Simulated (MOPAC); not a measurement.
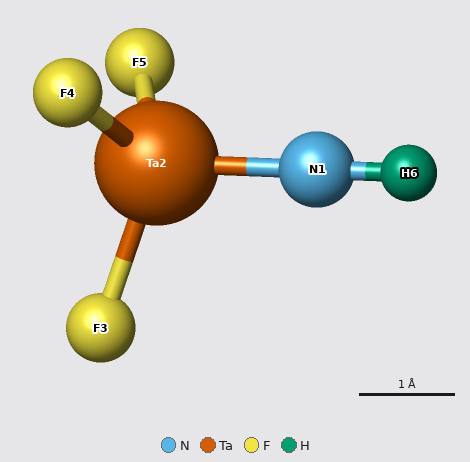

*The input geometry (ball-and-stick view, seen at a tilt; atoms are numbered from 1 in the order of the input). Sticks mark near contacts.*

Bond lengths as drawn: F–Ta 1.87 Å, H–N 1.01 Å and N–Ta 1.75 Å.

**Run report: TaNHF3, excited-state calculation**

- system: TaNHF3, SMILES [NH]=[Ta]([F])([F])[F]
- method: PM7-HH, closed shell, dispersion built in, COSMO solvent methanol (MOPAC 23.2.5)

The geometry comes from this level: PBE0-D4/def2-TZVP.

The input (run.mop):
```
PM7-HH 1SCF MECI C.I.=(3,2) ALLVEC PECI EPS=32.6 RELSCF=0.0001 AUX(PRECISION=6) T=10M THREADS=1
F3HNTa excited
[NH]=[Ta]([F])([F])[F]
N     0.000000  0    0.000000  0    0.000000  0   0   0   0
Ta    1.751991  1    0.000000  0    0.000000  0   1   0   0
F     1.874681  1  108.366330  1    0.000000  0   2   1   0
F     1.874631  1  108.362760  1  120.005070  1   2   1   3
F     1.874612  1  108.368270  1  119.990210  1   2   1   4
H     1.005539  1  142.805350  1  179.884650  1   1   4   2
```

Launched with:
```bash
mopac run.mop
```

Output:
```
MOPAC v23.2.5
PM7-HH CALCULATION RESULTS

 *  PM7        - The PM7 Hamiltonian to be used
 *  C.I.=(N,M) - 2 DOUBLY FILLED LEVELS USED IN A C.I. INVOLVING 3 M.O.'S
 *  EPS=32.6   - USE COSMO IMPLICIT SOLVATION MODEL
 *  1SCF       - DO 1 SCF AND THEN STOP
 *  PECI       - SINGLE AND PAIRED ELECTRON EXCITATIONS ONLY
 *  THREADS=1  - MULTI-THREADING NOT USED
 *  RELSCF     - DEFAULT SCF CRITERION MULTIPLIED BY 0.0001
 *              (DEFAULT SCF CRITERION = 0.00010)
 *  AUX        - OUTPUT AUXILIARY INFORMATION
 *  ALLVEC     - PRINT ALL EIGENVECTORS
 *  MECI       - M.E.C.I. WORKING TO BE PRINTED
PM7-HH 1SCF MECI C.I.=(3,2) ALLVEC PECI EPS=32.6 RELSCF=0.0001 AUX(PRECISION=6) T=10M THREADS=1
 F3HNTa excited
 [NH]=[Ta]([F])([F])[F]
  ATOM    CHEMICAL      BOND LENGTH      BOND ANGLE     TWIST ANGLE
 NUMBER    SYMBOL       (ANGSTROMS)      (DEGREES)       (DEGREES)
   (I)                     NA:I           NB:NA:I       NC:NB:NA:I       NA    NB    NC
     1       N          0.00000000       0.0000000       0.0000000        0     0     0
     2      Ta          1.75199100  *    0.0000000       0.0000000        1     0     0
     3       F          1.87468100  *  108.3663300  *    0.0000000        2     1     0
     4       F          1.87463100  *  108.3627600  *  120.0050700  *     2     1     3
     5       F          1.87461200  *  108.3682700  *  119.9902100  *     2     1     4
     6       H          1.00553900  *  142.8053500  *  179.8846500  *     1     4     2

          CARTESIAN COORDINATES

    NO.       ATOM           X           Y           Z

     1         N          0.0000      0.0000      0.0000
     2        Ta          1.7520      0.0000      0.0000
     3         F          2.3427      1.7792      0.0000
     4         F          2.3426     -0.8897      1.5407
     5         F          2.3427     -0.8897     -1.5407
     6         H         -1.0055     -0.0009     -0.0009

           Empirical Formula: H N Ta F3  =     6 atoms

      MOLECULAR POINT GROUP   :   C3v

      RHF CALCULATION, NO. OF DOUBLY OCCUPIED LEVELS = 16

  SCF CRITERION =    0.1000E-07

 ALL CONVERGERS ARE NOW FORCED ON
 SHIFT=10, PULAY ON, CAMP-KING ON
 AND ITERATION COUNTER RESET

 -------------------------------------------------------------------------------
 PM7-HH 1SCF MECI C.I.=(3,2) ALLVEC PECI EPS=32.6 RELSCF=0.0001 AUX(PRECISION=6) T=10M THREADS=1
 F3HNTa excited
 [NH]=[Ta]([F])([F])[F]

     1SCF WAS SPECIFIED, SO BFGS WAS NOT USED
     SCF FIELD WAS ACHIEVED

                              PM7-HH CALCULATION

          FINAL HEAT OF FORMATION =       -306.63672 KCAL/MOL =   -1282.96805 KJ/MOL
          VAN DER WAALS AREA      =        111.95 SQUARE ANGSTROMS

          DIELECTRIC ENERGY       =         -0.60879 EV
          COSMO AREA              =        111.95 SQUARE ANGSTROMS
          COSMO VOLUME            =         99.88 CUBIC ANGSTROMS

          IONIZATION POTENTIAL    =         10.346096 EV          STATE:   1 SINGLET A1
          HOMO LUMO ENERGIES (EV) =        -10.346 -0.710
          NO. OF FILLED LEVELS    =         16
          MOLECULAR WEIGHT        =        252.9577         POINT GROUP:  C3v

          MOLECULAR DIMENSIONS (Angstroms)

            Atom       Atom       Distance
            H     6    F     3     3.79199
            F     4    F     5     3.08141
            F     4    H     6     2.35654

          SCF CALCULATIONS        =          2

          WALL-CLOCK TIME         =      0.199 SECONDS
          COMPUTATION TIME        =      0.194 SECONDS

  ATOM    CHEMICAL      BOND LENGTH      BOND ANGLE     TWIST ANGLE
 NUMBER    SYMBOL       (ANGSTROMS)      (DEGREES)       (DEGREES)
   (I)                     NA:I           NB:NA:I       NC:NB:NA:I       NA    NB    NC
     1       N          0.00000000       0.0000000       0.0000000        0     0     0
     2      Ta          1.75199100  *    0.0000000       0.0000000        1     0     0
     3       F          1.87468100  *  108.3663300  *    0.0000000        2     1     0
     4       F          1.87463100  *  108.3627600  *  120.0050700  *     2     1     3
     5       F          1.87461200  *  108.3682700  *  119.9902100  *     2     1     4
     6       H          1.00553900  *  142.8053500  *  179.8846500  *     1     4     2

                             CARTESIAN COORDINATES

   1    N        0.000000000     0.000000000     0.000000000
   2   Ta        1.751991000     0.000000000     0.000000000
   3    F        2.342686811     1.779187261     0.000000000
   4    F        2.342560200    -0.889724645     1.540733417
   5    F        2.342725309    -0.889677811    -1.540674047
   6    H       -1.005538180    -0.000865741    -0.000948009

           Empirical Formula: H N Ta F3  =     6 atoms

      MOLECULAR POINT GROUP   :   C3v

                EIGENVECTORS

   Root No.       1         2         3         4         5         6         7         8

                 1 e       1 e       1 a1      2 a1      2 e       2 e       3 a1      3 e

               -38.379   -38.366   -37.230   -31.810   -16.126   -16.125   -14.873   -14.792

  S   N    1   -0.0000    0.0009   -0.1731    0.8517    0.0003   -0.0001    0.0684   -0.0062
  Px  N    1    0.0000   -0.0001    0.0146   -0.1412    0.0028    0.0001    0.5650   -0.0513
  Py  N    1    0.0001   -0.0191   -0.0001   -0.0001   -0.2500   -0.0357    0.0153    0.1398
  Pz  N    1    0.0191    0.0001    0.0000   -0.0001    0.0357   -0.2498    0.0006   -0.0331
  S  Ta    2    0.0000   -0.0006    0.0108    0.0779    0.0037    0.0004    0.3751   -0.0322
  Px Ta    2    0.0000   -0.0001    0.0201   -0.0334   -0.0002   -0.0000   -0.0177    0.0015
  Py Ta    2   -0.0002    0.0279    0.0002    0.0000    0.0003    0.0000   -0.0019   -0.0194
  Pz Ta    2   -0.0279   -0.0002    0.0000   -0.0000   -0.0000    0.0002   -0.0000    0.0046
  x2 Ta    2    0.0007   -0.1002   -0.1626    0.2396    0.1388    0.0197    0.2587    0.1447
  xz Ta    2   -0.1368   -0.0009   -0.0000    0.0000   -0.0639    0.4472   -0.0005    0.0513
  z2 Ta    2    0.0012   -0.1761    0.0921   -0.1382    0.2389    0.0343   -0.1112    0.3023
  yz Ta    2    0.2026    0.0014   -0.0000    0.0000   -0.0395    0.2764    0.0010   -0.0790
  xy Ta    2   -0.0009    0.1368    0.0010    0.0001    0.4472    0.0639   -0.0235   -0.2167
  S   F    3   -0.0054    0.7869    0.5625    0.1335   -0.0034   -0.0005    0.0379    0.0975
  Px  F    3   -0.0000    0.0046   -0.0089    0.0274    0.4648    0.0663    0.2300   -0.1006
  Py  F    3    0.0001   -0.0073    0.0112    0.0061   -0.2055   -0.0293   -0.1791    0.5777
  Pz  F    3    0.0182    0.0001    0.0000    0.0000   -0.0589    0.4125    0.0013   -0.1014
  S   F    4   -0.6822   -0.4043    0.5539    0.1330    0.0023   -0.0027    0.0227   -0.0732
  Px  F    4   -0.0039   -0.0023   -0.0089    0.0274   -0.2890    0.3690    0.2446    0.0330
  Py  F    4    0.0049   -0.0153   -0.0058   -0.0030    0.2203    0.3042    0.1603    0.4608
  Pz  F    4    0.0101   -0.0047    0.0096    0.0052    0.2736   -0.0116   -0.2083   -0.1578
  S   F    5    0.6878   -0.3949    0.5538    0.1331    0.0014    0.0032    0.0222   -0.0321
  Px  F    5    0.0040   -0.0022   -0.0089    0.0274   -0.1741   -0.4352    0.2445    0.0002
  Py  F    5   -0.0047   -0.0154   -0.0058   -0.0030    0.2967   -0.2301    0.1602    0.4357
  Pz  F    5    0.0101    0.0048   -0.0096   -0.0052   -0.2593   -0.0879    0.2109   -0.0893
  S   H    6   -0.0000    0.0003   -0.0617    0.3398   -0.0014    0.0001   -0.3298    0.0300

   Root No.       9        10        11        12        13        14        15        16

                 3 e       4 a1      1 a2      5 a1      4 e       4 e       5 e       5 e

               -14.791   -14.095   -12.930   -12.842   -12.683   -12.662   -10.350   -10.346

  S   N    1   -0.0016   -0.1167    0.0000    0.1295   -0.0024    0.0001    0.0002    0.0002
  Px  N    1   -0.0134   -0.0889    0.0002    0.4663   -0.0101    0.0005   -0.0004   -0.0005
  Py  N    1    0.0329   -0.0004    0.0000    0.0007    0.0397   -0.0001    0.7416   -0.0313
  Pz  N    1    0.1408   -0.0000   -0.0003    0.0003   -0.0001   -0.0415    0.0313    0.7411
  S  Ta    2   -0.0086   -0.3673   -0.0000    0.0660    0.0006    0.0000   -0.0005   -0.0003
  Px Ta    2    0.0004    0.0060   -0.0000   -0.0684    0.0015   -0.0001    0.0001    0.0000
  Py Ta    2   -0.0046   -0.0002   -0.0000   -0.0012   -0.0607    0.0001    0.0473   -0.0020
  Pz Ta    2   -0.0195   -0.0000    0.0011   -0.0000    0.0001    0.0608    0.0020    0.0474
  x2 Ta    2    0.0335    0.1999    0.0002    0.1583    0.0328    0.0001   -0.0054    0.0001
  xz Ta    2   -0.2184    0.0000    0.0008    0.0000    0.0001    0.0701   -0.0169   -0.4006
  z2 Ta    2    0.0714   -0.1172   -0.0000   -0.0910    0.0673   -0.0002   -0.0094    0.0005
  yz Ta    2    0.3353   -0.0000   -0.0006    0.0000   -0.0001   -0.0763   -0.0005   -0.0112
  xy Ta    2   -0.0510    0.0004   -0.0000   -0.0010   -0.0683    0.0001   -0.4005    0.0169
  S   F    3    0.0229    0.0185    0.0000    0.0080    0.0123   -0.0000    0.0544   -0.0023
  Px  F    3   -0.0244    0.4438    0.0002   -0.2016    0.5801   -0.0011    0.2522   -0.0106
  Py  F    3    0.1366    0.2638    0.0004    0.4169    0.3525   -0.0002   -0.3166    0.0132
  Pz  F    3    0.4302   -0.0002    0.5862   -0.0006    0.0006    0.4259    0.0065    0.1540
  S   F    4    0.0748    0.0193   -0.0001    0.0081   -0.0067   -0.0114   -0.0251    0.0481
  Px  F    4   -0.0665    0.4390   -0.0094   -0.2191   -0.2865   -0.4996   -0.1171    0.2229
  Py  F    4    0.0517   -0.1308   -0.4934   -0.2122   -0.2327    0.3558    0.0446    0.2031
  Pz  F    4    0.5177    0.2263   -0.2911    0.3486   -0.3544   -0.1563    0.1950   -0.2081
  S   F    5   -0.0997    0.0193    0.0001    0.0081   -0.0067    0.0114   -0.0291   -0.0458
  Px  F    5    0.0730    0.4390    0.0093   -0.2204   -0.2849    0.5003   -0.1354   -0.2122
  Py  F    5    0.1584   -0.1310    0.4931   -0.2123   -0.2343   -0.3553    0.0273   -0.2061
  Pz  F    5    0.5325   -0.2262   -0.2912   -0.3486    0.3542   -0.1581   -0.2119   -0.1907
  S   H    6    0.0078    0.0089   -0.0001   -0.2811    0.0063   -0.0003   -0.0002   -0.0001

   Root No.      17        18        19        20        21        22        23        24

                 6 a1      6 e       6 e       7 e       7 e       7 a1      8 a1      9 a1

                -0.710     1.185     1.186     2.590     2.591     2.716     7.463    24.820

  S   N    1   -0.1249    0.0005    0.0000    0.0143   -0.0025   -0.4303   -0.0695    0.0616
  Px  N    1   -0.1604    0.0007   -0.0003    0.0022   -0.0008   -0.0751    0.6293    0.0705
  Py  N    1    0.0028    0.2289   -0.0605    0.5159   -0.1984    0.0180    0.0005    0.0001
  Pz  N    1    0.0001    0.0606    0.2284    0.1985    0.5168    0.0038    0.0006   -0.0000
  S  Ta    2    0.8101   -0.0179    0.0048   -0.0000   -0.0006    0.1257   -0.2008   -0.0071
  Px Ta    2    0.0100    0.0000   -0.0000   -0.0017    0.0004    0.0472   -0.0437    0.9946
  Py Ta    2    0.0007    0.0277   -0.0073   -0.0180    0.0069   -0.0007    0.0001   -0.0045
  Pz Ta    2    0.0000    0.0073    0.0275   -0.0069   -0.0179   -0.0001   -0.0000    0.0019
  x2 Ta    2   -0.2059    0.4004   -0.1063   -0.1679    0.0600    0.6599   -0.2234   -0.0141
  xz Ta    2   -0.0003    0.0625    0.2355    0.2540    0.6612    0.0045    0.0002    0.0000
  z2 Ta    2    0.1395    0.6759   -0.1790   -0.2358    0.0932   -0.3970    0.1310    0.0082
  yz Ta    2   -0.0000    0.2082    0.7861   -0.1106   -0.2876   -0.0017   -0.0000   -0.0000
  xy Ta    2    0.0016    0.2362   -0.0625    0.6608   -0.2541    0.0230    0.0000    0.0001
  S   F    3   -0.0338    0.1046   -0.0277   -0.1161    0.0442    0.0483   -0.0132   -0.0085
  Px  F    3    0.1246   -0.1935    0.0513   -0.0505    0.0203   -0.1316    0.0278   -0.0060
  Py  F    3    0.1907   -0.1280    0.0340    0.2004   -0.0768   -0.0218   -0.0105    0.0212
  Pz  F    3    0.0001   -0.0729   -0.2753    0.0074    0.0190    0.0001   -0.0000   -0.0000
  S   F    4   -0.0382   -0.0270    0.1033    0.0171   -0.1202    0.0546   -0.0136   -0.0087
  Px  F    4    0.1324    0.0489   -0.1899    0.0142   -0.0595   -0.1303    0.0280   -0.0057
  Py  F    4   -0.1052   -0.2533   -0.0021    0.0334   -0.1026    0.0177    0.0048   -0.0108
  Pz  F    4    0.1691   -0.1112   -0.1448   -0.0172    0.1835   -0.0273   -0.0089    0.0188
  S   F    5   -0.0383   -0.0746   -0.0764    0.0930    0.0772    0.0558   -0.0135   -0.0086
  Px  F    5    0.1323    0.1366    0.1409    0.0509    0.0362   -0.1296    0.0281   -0.0058
  Py  F    5   -0.1053   -0.2190    0.1272    0.0934    0.0536    0.0187    0.0049   -0.0107
  Pz  F    5   -0.1692    0.0250   -0.1808    0.1356    0.1244    0.0292    0.0090   -0.0186
  S   H    6    0.2649   -0.0048    0.0011   -0.0113    0.0016    0.3673    0.6976   -0.0021

   Root No.      25        26

                 8 e       8 e

                25.045    25.054

  S   N    1    0.0003   -0.0001
  Px  N    1    0.0003   -0.0001
  Py  N    1   -0.0254    0.0014
  Pz  N    1   -0.0014   -0.0254
  S  Ta    2    0.0002   -0.0000
  Px Ta    2    0.0044   -0.0022
  Py Ta    2    0.9944   -0.0533
  Pz Ta    2    0.0533    0.9944
  x2 Ta    2   -0.0060    0.0003
  xz Ta    2    0.0007    0.0131
  z2 Ta    2   -0.0101    0.0005
  yz Ta    2   -0.0006   -0.0114
  xy Ta    2    0.0131   -0.0007
  S   F    3   -0.0273    0.0015
  Px  F    3    0.0258   -0.0014
  Py  F    3    0.0567   -0.0031
  Pz  F    3   -0.0009   -0.0162
  S   F    4    0.0123   -0.0243
  Px  F    4   -0.0118    0.0231
  Py  F    4    0.0004   -0.0317
  Pz  F    4   -0.0294    0.0402
  S   F    5    0.0149    0.0229
  Px  F    5   -0.0142   -0.0217
  Py  F    5    0.0038    0.0315
  Pz  F    5    0.0335    0.0369
  S   H    6   -0.0000    0.0000

              NET ATOMIC CHARGES AND DIPOLE CONTRIBUTIONS

  ATOM NO.   TYPE          CHARGE      No. of ELECS.   s-Pop       p-Pop       d-Pop
    1          N          -0.264736        5.2647     1.58082     3.68392
    2         Ta           1.100295        3.8997     0.57465     0.04158     3.28348
    3          F          -0.410097        7.4101     1.93679     5.47330
    4          F          -0.404677        7.4047     1.93682     5.46786
    5          F          -0.404520        7.4045     1.93681     5.46771
    6          H           0.383735        0.6163     0.61626
 DIPOLE           X         Y         Z       TOTAL
 POINT-CHG.    -6.314    -0.048    -0.003     6.314
 HYBRID         0.395     0.004    -0.001     0.395
 SUM           -5.919    -0.045    -0.004     5.919

          ATOMIC ORBITAL ELECTRON POPULATIONS

     Atom    s        px        py        pz      x^2-y^2     xz        z^2       yz        xy
    1  N   1.58082   1.13519   1.27487   1.27386
    2 Ta   0.57465   0.01310   0.01421   0.01427   0.53728   0.87761   0.50472   0.48722   0.87666
    3  F   1.93679   1.84534   1.79158   1.83638
    4  F   1.93682   1.84361   1.82332   1.80093
    5  F   1.93681   1.84357   1.82328   1.80086
    6  H   0.61626

          MULTI-ELECTRON CONFIGURATION INTERACTION CALCULATION

          COMPONENT OF SPIN  =  0.0

           NO OF CONFIGURATIONS CONSIDERED = 7

 CONFIGURATIONS CONSIDERED IN C.I.
 M.O. NUMBER :        15  16  17
          ENERGY

              1        1   1   0
          0.0000       1   1   0

              2        1   1   0
          4.3321       1   0   1

              3        1   1   0
          4.3481       0   1   1

              4        1   0   1
          4.3321       1   1   0

              5        1   0   1
          9.9088       1   0   1

              6        0   1   1
          4.3481       1   1   0

              7        0   1   1
          9.9713       0   1   1

  STATE       ENERGY (EV)        Q.N.  SPIN   SYMMETRY              POLARIZATION
         ABSOLUTE     RELATIVE                                X           Y           Z

    1+   -0.000518    0.000000     1+  SINGLET     A1
    2     4.208119    4.208637     1   TRIPLET     E
    3     4.220934    4.221452     1   TRIPLET     E
    4     4.312807    4.313325     1   SINGLET     E         0.0001      0.0001      0.7116
    5     4.322201    4.322719     1   SINGLET     E         0.0050      0.1533      0.0003
    6     9.322498    9.323015     1   SINGLET     ????
    7    10.016873   10.017390     2   SINGLET     A1
           The "+" symbol indicates the root used.

 *                    *
 * JOB ENDED NORMALLY *
 *                    *

 TOTAL JOB TIME:             0.21 SECONDS

 == MOPAC DONE ==
```

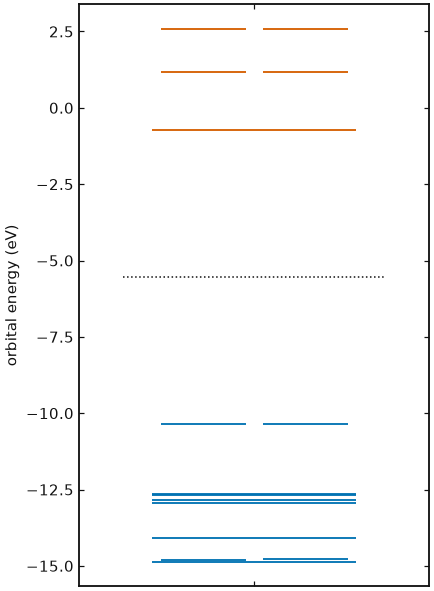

*Orbital energies near the frontier; the dotted line parts filled from empty levels, and levels within 0.02 eV of each other stand side by side.*

Highest filled −10.35 eV, lowest empty −0.71 eV, 9.64 eV apart.

Key numbers:

- outcome: converged
- heat of formation: −306.64 kcal/mol
- basis functions: 26
- HOMO: −10.35 eV
- LUMO: −0.71 eV
- dipole moment: 5.92 D
- hardware: 1 thread of AMD EPYC (Zen 4), 64 GiB of memory available, shared host
- peak memory: 0.11 GiB

Remarks:

Settings chosen away from the usual ones: keyword; relscf. MOPAC's energies along a path are heats of formation.
